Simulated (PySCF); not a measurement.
# Run report: C$_{3}$H$_{2}$F$_{4}$O, NMR shielding calculation

- system: C$_{3}$H$_{2}$F$_{4}$O
- method: GIAO PBE0/pcSseg-1 NMR shielding, non-relativistic, gas phase (PySCF 2.14.0)

The geometry comes from this level: GFN2-xTB. Figures and captions count atoms from 1; the log counts them from 0 in places.

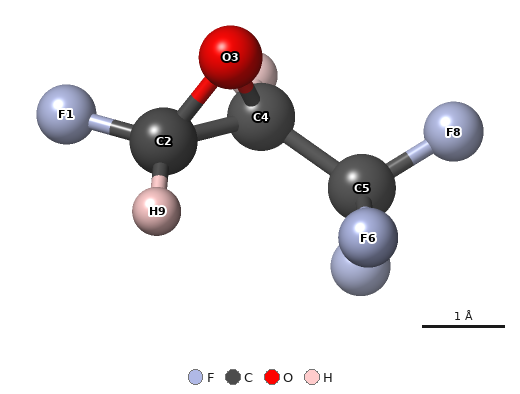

Figure 1. The structure (ball-and-stick view, seen at a tilt; atoms are numbered from 1 in the order of the input). Bond lengths as drawn: C–C 1.47 to 1.52 Å, C–F 1.33 to 1.34 Å, C–H 1.09 Å and C–O 1.37 to 1.40 Å.

### Results in brief

| quantity | value |
| --- | --- |
| outcome | converged |
| total energy | −589.450292 hartree |
| HOMO | −9.45 eV |
| LUMO | 1.36 eV |
| dipole moment | 0.95 D |
| isotropic shielding, F | 256.1 to 350.0 ppm |
| isotropic shielding, C | 56.1 to 134.7 ppm |
| isotropic shielding, O | 261.0 ppm |
| isotropic shielding, H | 26.2 to 28.5 ppm |
| hardware | 1 CPU thread, shared host |
| wall time | 17 s |
| peak memory | 0.66 GiB |

### The input
```
{"job": {"kind": "nmr", "xc": "PBE0", "basis": "pcSseg-1"}, "charge": 0, "multiplicity": 1}
F     -2.454847    -0.520853    -0.189286
C     -1.273768    -0.284322     0.406674
O     -0.934048     1.024960     0.590000
C     -0.217348     0.336866    -0.399311
C      1.242044     0.038874    -0.111587
F      1.446629    -0.310081     1.160482
F      1.668946    -0.979275    -0.873262
F      2.033362     1.078756    -0.377205
H     -1.081549    -1.000312     1.199396
H     -0.420538     0.620041    -1.428427
```

The first line tells a small driver script what to run in PySCF; the rest is the geometry in Å.

Run as:
```bash
OMP_NUM_THREADS=1 python <driver script> task.json out
```

### What the program printed
```
coarse grid: 9928 points
cycle   1  E = -589.1702721711  dE =  1.609e+00  |g| = 1.084e+00  |ddm| = 2.857e+00
cycle   2  E = -588.9027460802  dE =  2.675e-01  |g| = 1.711e+00  |ddm| = 1.498e+00
cycle   3  E = -589.3646177132  dE = -4.619e-01  |g| = 1.066e-01  |ddm| = 9.809e-01
cycle   4  E = -589.3657616927  dE = -1.144e-03  |g| = 7.325e-02  |ddm| = 1.038e-01
cycle   5  E = -589.3666680390  dE = -9.063e-04  |g| = 1.211e-02  |ddm| = 4.777e-02
cycle   6  E = -589.3666888391  dE = -2.080e-05  |g| = 4.126e-03  |ddm| = 1.049e-02
cycle   7  E = -589.3666922186  dE = -3.379e-06  |g| = 5.111e-04  |ddm| = 3.039e-03
final grid: 101992 points
cycle   8  E = -589.4502735862  dE = -4.576e-05  |g| = 1.034e-02  |ddm| = 2.221e-02
cycle   9  E = -589.4502458193  dE =  2.777e-05  |g| = 1.655e-02  |ddm| = 1.458e-02
cycle  10  E = -589.4502917719  dE = -4.595e-05  |g| = 9.219e-04  |ddm| = 9.214e-03
cycle  11  E = -589.4502919115  dE = -1.397e-07  |g| = 4.021e-04  |ddm| = 8.366e-04
cycle  12  E = -589.4502919351  dE = -2.354e-08  |g| = 9.718e-05  |ddm| = 2.871e-04
cycle  13  E = -589.4502919365  dE = -1.409e-09  |g| = 1.775e-05  |ddm| = 7.109e-05
cycle  14  E = -589.4502919365  dE = -5.275e-11  |g| = 5.066e-06  |ddm| = 1.615e-05
```

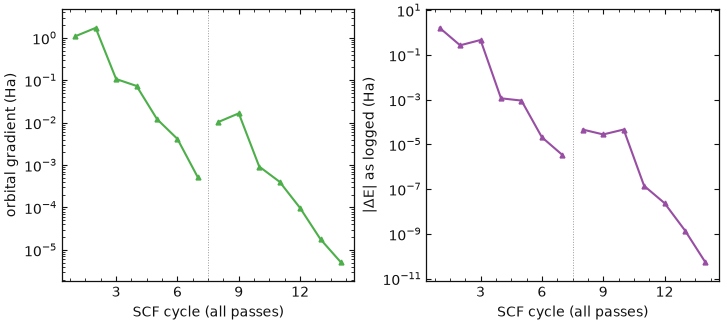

Figure 2. Convergence of the self-consistent field: orbital gradient and size of the energy change against the SCF cycle. The dotted line marks the change from a coarse to the final integration grid. The first 7 cycles use a coarse grid, the final grid takes over at cycle 8, and the field converges after 14 cycles in all.

```
converged SCF energy = -589.4502919365

GIAO shielding tensors (ppm)
atom      isotropic    diamagn.    paramagn.     s11        s22        s33       span
  0 F      349.994     469.647    -119.653    261.311    359.415    429.257    167.946
  1 C      100.151     247.671    -147.520     48.242     84.203    168.009    119.767
  2 O      261.020     395.411    -134.391    120.111    259.906    403.042    282.931
  3 C      134.665     253.042    -118.378     91.888    124.554    187.553     95.665
  4 C       56.077     239.350    -183.274     53.318     55.358     59.555      6.237
  5 F      269.378     473.652    -204.274    183.084    274.642    350.409    167.326
  6 F      256.146     472.405    -216.259    167.002    257.871    343.567    176.565
  7 F      257.382     471.068    -213.686    172.011    258.102    342.034    170.023
  8 H       26.224      28.734      -2.510     20.472     27.121     31.078     10.606
  9 H       28.481      29.141      -0.660     22.508     27.833     35.103     12.595
```

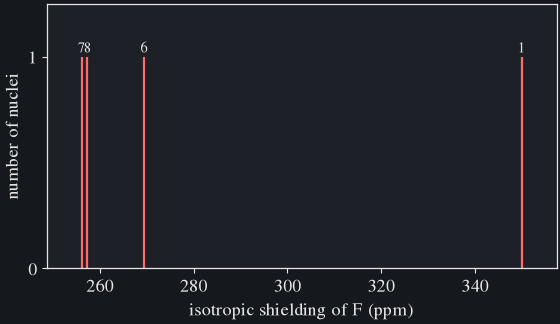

Figure 3. Isotropic shieldings of the fluorine nuclei in this fixed geometry, labelled by atom number; shielding grows to the right, so chemical shift grows to the left. The least shielded is F7 (256.1 ppm), the most shielded F1 (350.0 ppm).

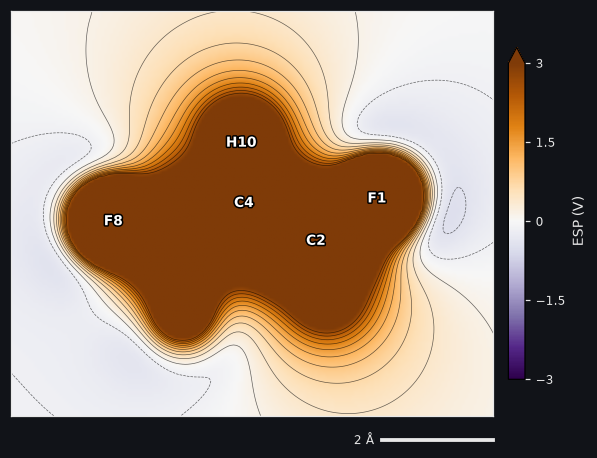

Figure 4. Molecular electrostatic potential on the plane of atoms F1, C2 and C4.

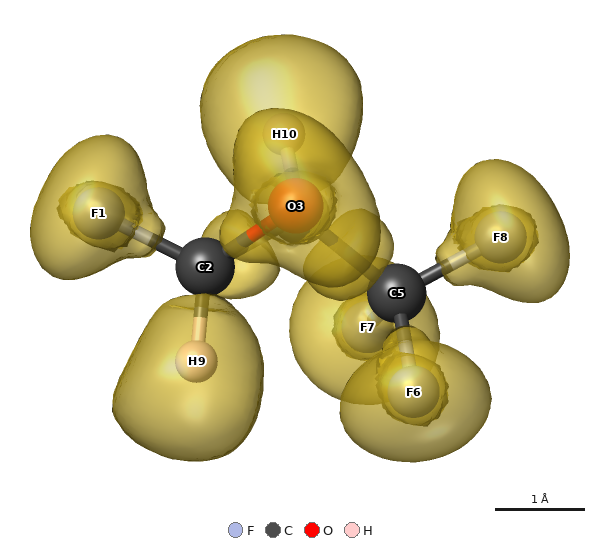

Figure 5. Isosurface of the ELF at 0.75 (yellow), seen at a tilt. Core shells and regions of very low density are left out. Values along the shortest contacts: C–F (1.33 Å): the ELF peaks at about 0.85 between the atoms, which marks a shared but strongly polarised pair.

Hardware used: one thread of Arm Neoverse V1. The machine was shared with other jobs.
